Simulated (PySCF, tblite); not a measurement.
# allyl ethyl ether (C5H10O): geometry, infrared bands and NMR shifts

Aim: predict the infrared bands and NMR shifts of allyl ethyl ether (C5H10O) (`C=CCOCC`).

Computed with tblite 0.8.0 and PySCF 2.14.0, with density-fitted response routines of our own, on a single molecule in the gas phase. Atoms are numbered from 0 throughout.

## (1) The starting structure

16 atoms, charge 0, multiplicity 1; geometry from: force field or distance geometry start.

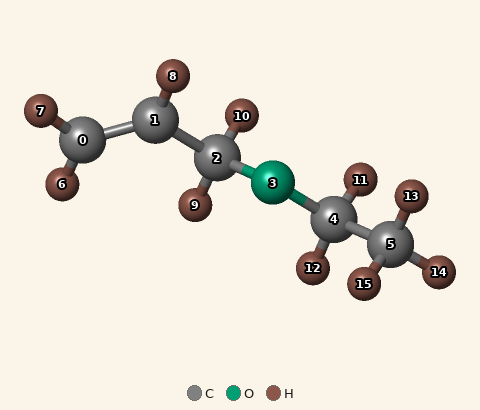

As it starts; carbon grey, oxygen teal, hydrogen brown, atoms numbered.

## (2) Relaxing the molecule with GFN2-xTB

Job settings and geometry (Å):

```
{"job": {"kind": "relax", "xc": "GFN2-xTB", "basis": "xTB"}, "charge": 0, "multiplicity": 1}
C     -3.058600     0.086100     0.639300
C     -1.968500     0.674500     0.141400
C     -0.842100    -0.057300    -0.533200
O      0.353600     0.273700     0.142400
C      1.479000    -0.385400    -0.425000
C      2.713500     0.009600     0.345200
H     -3.228500    -0.978700     0.564900
H     -3.824500     0.685700     1.139800
H     -1.835900     1.742200     0.256300
H     -1.014500    -1.139200    -0.519900
H     -0.787500     0.285700    -1.577300
H      1.581700    -0.078100    -1.476600
H      1.338900    -1.468500    -0.380100
H      2.862000     1.095400     0.324800
H      3.606700    -0.459400    -0.065400
H      2.617000    -0.277400     1.411800
```

Started as:

```sh
$ OMP_NUM_THREADS=1 python probes_run.py task.json out
```

One launch serves the whole session: the jobs run in the order shown.

Log:

```text
step      E/eV     max force
  0    -539.39043    1.038
  1    -539.42137    0.779
  2    -539.42864    0.288
  3    -539.43079    0.097
  4    -539.43180    0.086
  5    -539.43250    0.084
  6    -539.43306    0.057
  7    -539.43341    0.048
  8    -539.43368    0.041
  9    -539.43396    0.044
 10    -539.43424    0.044
 11    -539.43448    0.036
 12    -539.43466    0.034
 13    -539.43480    0.030
 14    -539.43493    0.029
 15    -539.43507    0.027
 16    -539.43518    0.028
 17    -539.43526    0.028
 18    -539.43532    0.027
 19    -539.43539    0.023
 20    -539.43545    0.018
 21    -539.43550    0.017
 22    -539.43556    0.019
 23    -539.43562    0.019
 24    -539.43570    0.024
 25    -539.43578    0.026
 26    -539.43585    0.020
 27    -539.43592    0.026
 28    -539.43600    0.030
 29    -539.43613    0.042
 30    -539.43629    0.048
 31    -539.43648    0.037
 32    -539.43668    0.039
 33    -539.43691    0.038
 34    -539.43716    0.051
 35    -539.43737    0.047
 36    -539.43750    0.024
 37    -539.43756    0.019
 38    -539.43760    0.015
 39    -539.43764    0.016
 40    -539.43766    0.017
 41    -539.43768    0.018
 42    -539.43771    0.018
 43    -539.43776    0.021
 44    -539.43783    0.023
 45    -539.43791    0.020
 46    -539.43800    0.025
 47    -539.43813    0.031
 48    -539.43830    0.034
 49    -539.43847    0.031
 50    -539.43861    0.028
 51    -539.43872    0.027
 52    -539.43884    0.024
 53    -539.43894    0.025
 54    -539.43902    0.021
 55    -539.43906    0.019
 56    -539.43910    0.023
 57    -539.43914    0.016
 58    -539.43919    0.016
 59    -539.43921    0.012
 60    -539.43924    0.013
 61    -539.43926    0.013
 62    -539.43930    0.018
 63    -539.43933    0.015
 64    -539.43936    0.012
 65    -539.43937    0.013
 66    -539.43940    0.013
 67    -539.43942    0.015
 68    -539.43945    0.014
 69    -539.43949    0.014
 70    -539.43952    0.019
 71    -539.43958    0.026
 72    -539.43966    0.029
 73    -539.43975    0.028
 74    -539.43982    0.020
 75    -539.43987    0.018
 76    -539.43990    0.017
 77    -539.43992    0.009
```

The steps of the relaxation: (not every step is listed)

```csv
step,energy from step 0 (eV),largest force (eV/Å)
0,0.0000,1.0382
1,-0.0309,0.7793
2,-0.0382,0.2881
3,-0.0404,0.0968
4,-0.0414,0.0855
5,-0.0421,0.0842
6,-0.0426,0.0574
7,-0.0430,0.0480
8,-0.0432,0.0414
14,-0.0445,0.0289
20,-0.0450,0.0184
26,-0.0454,0.0200
32,-0.0462,0.0389
38,-0.0472,0.0154
44,-0.0474,0.0231
50,-0.0482,0.0277
56,-0.0487,0.0226
62,-0.0489,0.0177
68,-0.0490,0.0142
72,-0.0492,0.0293
73,-0.0493,0.0282
74,-0.0494,0.0199
75,-0.0494,0.0179
76,-0.0495,0.0166
77,-0.0495,0.0094
```

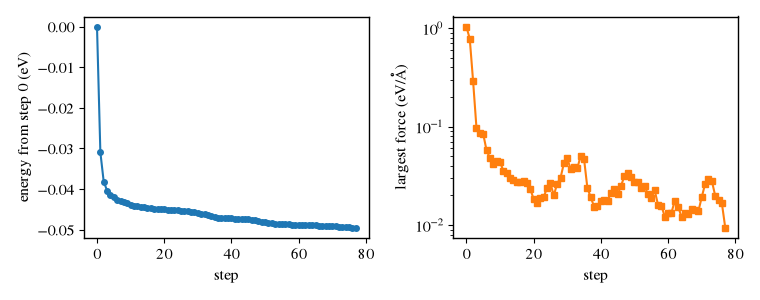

Energy and largest force along the relaxation.

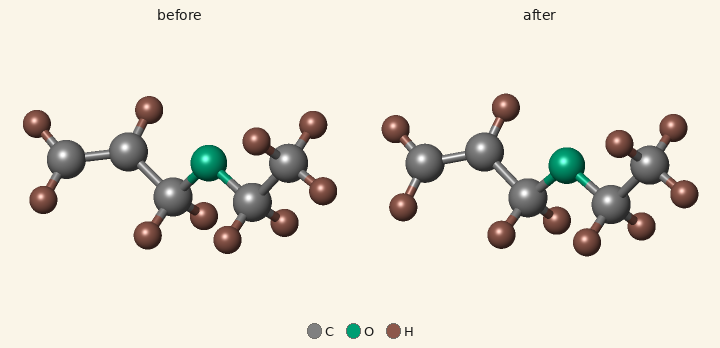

Before and after, at one scale.

Close pairs (by a distance rule), those that changed most:

```csv
bond,before (Å),after (Å),change (Å)
C5–H15,1.109,1.086,-0.022
C0–H7,1.094,1.076,-0.018
C0–C1,1.335,1.319,-0.016
O3–C4,1.422,1.408,-0.015
C4–C5,1.508,1.520,+0.012
C5–H13,1.096,1.086,-0.010
C4–H12,1.093,1.103,+0.009
C1–C2,1.503,1.496,-0.007
```

The end geometry stands in the next job.

## (3) Harmonic vibrations with GFN2-xTB

Job settings and geometry (Å):

```
{"job": {"kind": "ir", "xc": "GFN2-xTB", "basis": "xTB"}, "charge": 0, "multiplicity": 1}
C     -3.130958     0.139295     0.534562
C     -1.947276     0.647413     0.252274
C     -0.843578    -0.103973    -0.423106
O      0.382666     0.245710     0.174673
C      1.493587    -0.378438    -0.423725
C      2.751737     0.055968     0.310012
H     -3.382744    -0.881395     0.296368
H     -3.901327     0.723508     1.007143
H     -1.697782     1.668730     0.500666
H     -1.011136    -1.190661    -0.353698
H     -0.821967     0.162224    -1.496753
H      1.553139    -0.095994    -1.488252
H      1.381555    -1.474103    -0.373580
H      2.857149     1.135816     0.255454
H      3.623015    -0.412961    -0.138908
H      2.686321    -0.232194     1.355460
```

Log:

```text
mode    cm-1     km/mol
  1      49.1      0.16
  2      87.9      1.98
  3     112.7      5.35
  4     156.8      1.11
  5     206.3      0.99
  6     339.2      1.24
  7     389.1      0.83
  8     475.4      0.85
  9     608.6      1.21
 10     840.1      2.26
 11     895.8      9.91
 12     922.2      7.24
 13     936.0      3.09
 14     978.4      2.89
 15    1020.6     25.27
 16    1072.8     24.22
 17    1111.1     49.55
 18    1127.5     75.15
 19    1152.1     22.21
 20    1162.5     20.39
 21    1211.1      9.32
 22    1256.3      2.85
 23    1261.1      4.06
 24    1321.4     22.02
 25    1354.2      3.71
 26    1400.9      8.47
 27    1415.1      0.25
 28    1474.7      2.40
 29    1474.7      2.39
 30    1494.6      4.29
 31    1500.3      2.28
 32    1721.2      6.63
 33    2785.0     72.98
 34    2819.8     84.09
 35    2853.0     23.37
 36    2860.4    108.44
 37    3044.9     30.12
 38    3051.0     26.50
 39    3054.4     21.34
 40    3083.7     12.37
 41    3099.7     27.61
 42    3130.8     45.21
```

Which atoms move in the most intense modes:

| cm⁻¹ | km/mol | atoms |
| --- | --- | --- |
| 1111 | 49.5 | O3 23 %, C2 22 %, C4 18 %, C5 12 % |
| 1128 | 75.2 | C4 20 %, O3 18 %, C2 13 %, C1 10 % |
| 2785 | 73.0 | H10 85 % |
| 2820 | 84.1 | H11 52 %, H12 39 % |
| 2860 | 108.4 | H12 42 %, H11 33 %, H9 19 % |
| 3045 | 30.1 | H14 91 % |
| 3100 | 27.6 | H6 71 %, H7 22 % |
| 3131 | 45.2 | H7 70 %, H6 17 % |

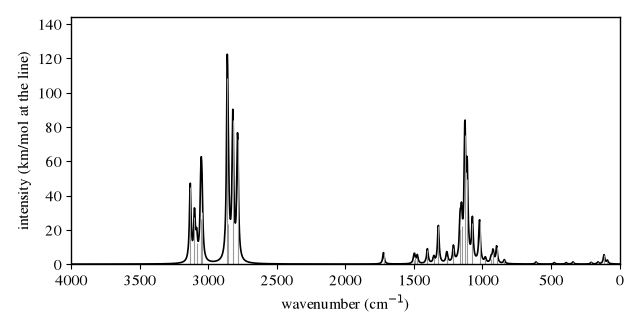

The infrared spectrum from these modes, unscaled. Lines are broadened to a width of 14 cm⁻¹ (Lorentzian).

## (4) NMR shieldings: PBE0/pcSseg-1

Same as in step 3 but for these lines:

```diff
@@ -1,2 +1,2 @@
-{"job": {"kind": "ir", "xc": "GFN2-xTB", "basis": "xTB"}, "charge": 0, "multiplicity": 1}
+{"job": {"kind": "nmr", "xc": "PBE0", "basis": "pcSseg-1"}, "charge": 0, "multiplicity": 1}
 C     -3.130958     0.139295     0.534562
```

Method: GIAO PBE0/pcSseg-1 NMR shielding, non-relativistic, gas phase.

Log:

```text
coarse grid: 12720 points
cycle   1  E = -271.2565221697  dE =  5.841e-01  |g| = 5.896e-01  |ddm| = 3.322e+00
cycle   2  E = -271.2002409105  dE =  5.628e-02  |g| = 8.182e-01  |ddm| = 1.200e+00
cycle   3  E = -271.3276643796  dE = -1.274e-01  |g| = 9.337e-02  |ddm| = 7.705e-01
cycle   4  E = -271.3292045479  dE = -1.540e-03  |g| = 3.009e-02  |ddm| = 7.882e-02
cycle   5  E = -271.3294063487  dE = -2.018e-04  |g| = 7.081e-03  |ddm| = 2.608e-02
cycle   6  E = -271.3294155178  dE = -9.169e-06  |g| = 3.701e-03  |ddm| = 7.816e-03
cycle   7  E = -271.3294189427  dE = -3.425e-06  |g| = 4.567e-04  |ddm| = 2.941e-03
final grid: 120968 points
cycle   8  E = -271.3774390392  dE = -2.842e-05  |g| = 1.111e-02  |ddm| = 2.305e-02
cycle   9  E = -271.3774222708  dE =  1.677e-05  |g| = 1.491e-02  |ddm| = 1.557e-02
cycle  10  E = -271.3774638371  dE = -4.157e-05  |g| = 1.555e-03  |ddm| = 9.224e-03
cycle  11  E = -271.3774643567  dE = -5.195e-07  |g| = 9.453e-05  |ddm| = 1.407e-03
cycle  12  E = -271.3774643581  dE = -1.490e-09  |g| = 5.109e-05  |ddm| = 1.217e-04
cycle  13  E = -271.3774643587  dE = -5.561e-10  |g| = 1.916e-05  |ddm| = 4.698e-05
converged SCF energy = -271.3774643587

GIAO shielding tensors (ppm)
atom      isotropic    diamagn.    paramagn.     s11        s22        s33       span
  0 C       66.846     253.193    -186.347    -46.330     81.681    165.188    211.518
  1 C       39.863     254.977    -215.114    -79.684     49.132    150.142    229.826
  2 C      107.892     245.876    -137.984     79.630     93.436    150.610     70.981
  3 O      282.205     400.344    -118.139    233.331    301.881    311.401     78.070
  4 C      115.948     245.373    -129.426     84.597     97.555    165.691     81.094
  5 C      168.859     246.620     -77.762    153.506    167.430    185.641     32.135
  6 H       26.282      30.983      -4.701     23.152     25.632     30.061      6.910
  7 H       26.367      28.091      -1.723     23.470     25.550     30.082      6.611
  8 H       25.320      31.638      -6.319     22.728     24.477     28.754      6.026
  9 H       27.729      32.672      -4.943     24.599     26.531     32.057      7.459
 10 H       27.346      31.236      -3.890     23.986     26.885     31.166      7.180
 11 H       28.158      31.142      -2.984     24.461     27.611     32.404      7.943
 12 H       28.173      31.443      -3.270     24.090     27.880     32.549      8.459
 13 H       30.269      29.526       0.743     26.483     28.533     35.791      9.309
 14 H       30.743      27.409       3.335     26.870     27.908     37.452     10.582
 15 H       30.243      29.710       0.534     26.537     28.510     35.682      9.146
```

It took 34 s on 1 thread of Intel Xeon at 2.50GHz, shared host; peak memory 0.73 GiB.

Shifts follow as δ = σ(reference) − σ, with reference shieldings (ppm) from runs at the same level and on the same kind of geometry: 1H TMS 31.72, 13C TMS 186.9, 17O H2O 336.1. The references are single molecules in the gas phase, so shifts against H2O, NH3 or PH3 are not on the usual liquid scales. Atoms listed in one row are averaged.

| atoms | environment | σ (ppm) | δ (ppm) | δ scaled to CDCl3 |
| --- | --- | --- | --- | --- |
| C1 | alkene CH | 39.9 | 147.1 | 141.6 |
| C0 | terminal =CH2 carbon | 66.8 | 120.1 | 115.3 |
| C2 | allylic sp3 CH2 bonded to O | 107.9 | 79.0 | 75.2 |
| C4 | sp3 CH2 bonded to O | 115.9 | 71.0 | 67.4 |
| C5 | methyl carbon | 168.9 | 18.1 | 15.7 |
| H8 | hydrogen on an alkene CH | 25.32 | 6.40 | 6.14 |
| H6 | hydrogen on a terminal =CH2 carbon | 26.28 | 5.44 | 5.23 |
| H7 | hydrogen on a terminal =CH2 carbon | 26.37 | 5.35 | 5.15 |
| H9, H10 | hydrogen on an allylic sp3 CH2 bonded to O | 27.54 | 4.18 | 4.05 |
| H11, H12 | hydrogen on an sp3 CH2 bonded to O | 28.17 | 3.55 | 3.45 |
| H13, H14, H15 | hydrogen on a methyl carbon | 30.42 | 1.30 | 1.33 |
| O3 | ether oxygen | 282.2 | 53.9 | – |

The scaled column applies a straight-line fit of computed shieldings to shifts measured in CDCl3 (root-mean-square error 0.16 ppm for H, 1.9 ppm for C).

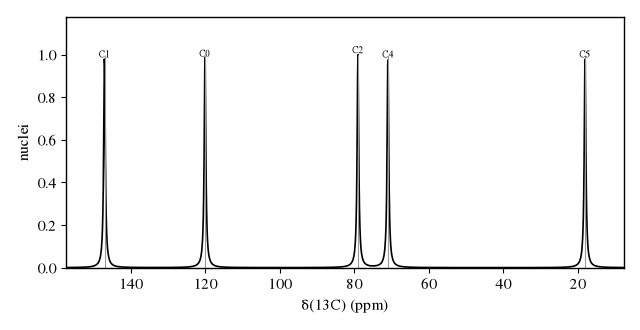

13C lines at the computed shifts, without couplings. Lines are broadened to a width of 0.52 ppm (Lorentzian).

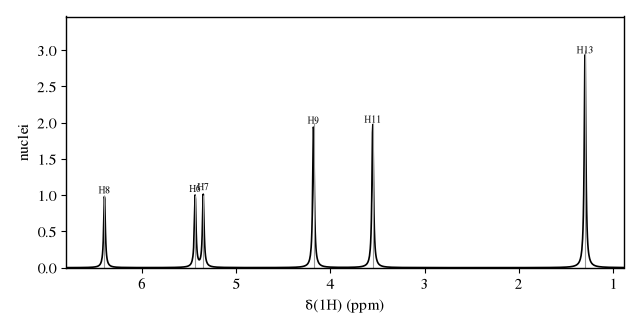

1H lines at the computed shifts, without couplings. Lines are broadened to a width of 0.02 ppm (Lorentzian).

Charges from the same density, by scheme (e):

```
atoms  Mulliken    IAO  Hirshfeld  ESP fit
   C0     -0.15  -0.32      -0.10    -0.53
   C1     -0.24  -0.13      -0.04     0.00
   C2      0.11  -0.05       0.00     0.05
   O3     -0.52  -0.40      -0.14    -0.41
   C4      0.00  -0.04       0.01     0.43
   C5     -0.27  -0.42      -0.12    -0.36
```

Hirshfeld charges:

C0 -0.10; C1 -0.04; C2 0.00; O3 -0.14; C4 0.01; C5 -0.12; H6 0.04; H7 0.05; H8 0.05; H9 0.04; H10 0.03; H11 0.03; H12 0.03; H13 0.04; H14 0.05; H15 0.04

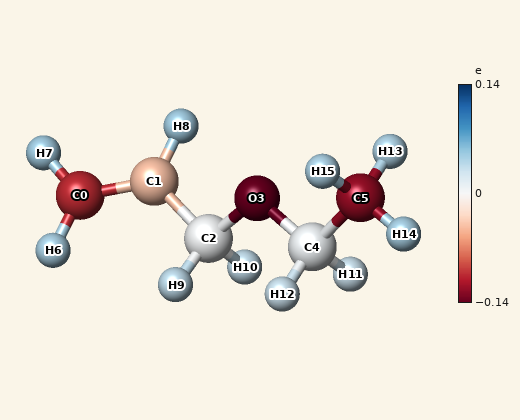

Hirshfeld charges, as colours on the atoms.

Mayer bond orders: C0–C1 1.99, C1–C2 1.02, C2–O3 0.91, O3–C4 0.92, C4–C5 1.07.

## (5) Results

| quantity | value |
| --- | --- |
| strongest single infrared mode (GFN2-xTB) | 2860 cm⁻¹, 108 km/mol |
| zero-point energy (GFN2-xTB) | 86.2 kcal/mol |
| 13C shifts against TMS (PBE0/pcSseg-1) | 147.1, 120.1, 79.0, 71.0, 18.1 ppm |
| 1H shifts against TMS (PBE0/pcSseg-1, means over atoms taken as alike) | 6.40, 5.44, 5.35, 4.18, 3.55, 1.30 ppm |
| 17O shifts against H2O (PBE0/pcSseg-1) | 53.9 ppm |

In words: Over 77 steps the energy fell by 0.049 eV; of the bonded pairs, C5–H15 changed most, 1.109 to 1.086 Å. All 42 modes are real, so the xTB geometry is a minimum. The strongest single mode, at 2860 cm⁻¹, moves mainly H12 and H11. GFN2-xTB is a fitted tight-binding method: band positions and strengths are rough. Its intensities can rank the bands wrongly. The most deshielded carbon is C1 (alkene CH), at 147.1 ppm: an sp2 carbon of a C=C bond. H8 (hydrogen on an alkene CH) lies farthest downfield among hydrogen, at 6.40 ppm; a vinylic proton, deshielded by the sp2 carbon and the C=C anisotropy. At PBE0/pcSseg-1: The widest tensor belongs to C1: span 230 ppm, with a paramagnetic part of -215 ppm.
